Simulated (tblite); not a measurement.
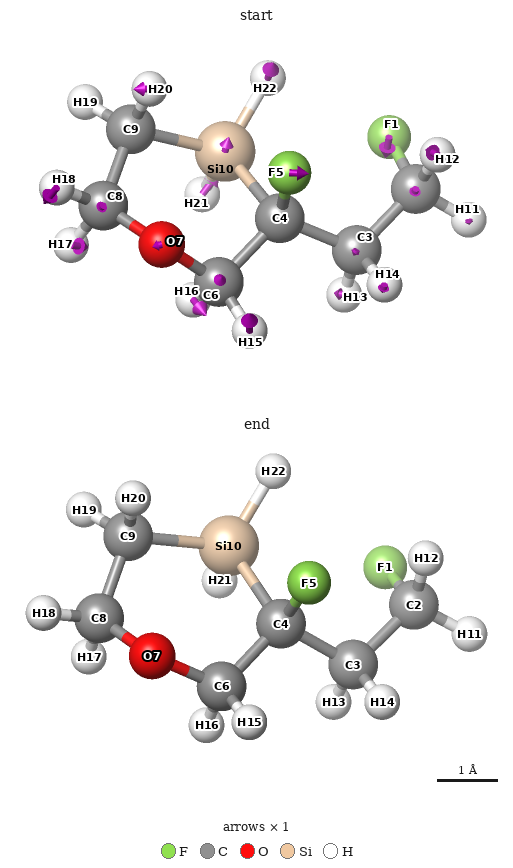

The structure of C6H12F2OSi before (top) and after (bottom) a relaxation, at one scale. The purple arrows give the displacements, at their true length.

Style: ball-and-stick. Shown at a tilt.

Method: tblite, GFN2-xTB geometry optimisation, gas phase. 

Question: Summarise the run.

Answer: The energy falls by 0.798 eV in 85 geometry steps. The largest move after the best rigid fit is that of H15, 0.58 Å. Largest moves by element: H 0.58 Å, F 0.48 Å, Si 0.28 Å, C 0.22 Å, O 0.17 Å. Among the contacts that change: C4–Si10 1.883 → 1.930 Å, C2–C3 1.482 → 1.520 Å, C8–H18 1.128 → 1.094 Å, O7–C8 1.377 → 1.409 Å. Bond angles that change, for instance: O7–C6–H15 115.0° → 104.8°, C4–C6–O7 105.5° → 115.3°, C6–C4–Si10 103.2° → 110.8°. Groups turn about C4–C6 by about 25°. The run took 4.5 s on 1 thread of Intel(R) Xeon(R) Processor @ 2.50GHz, with other jobs on the host.
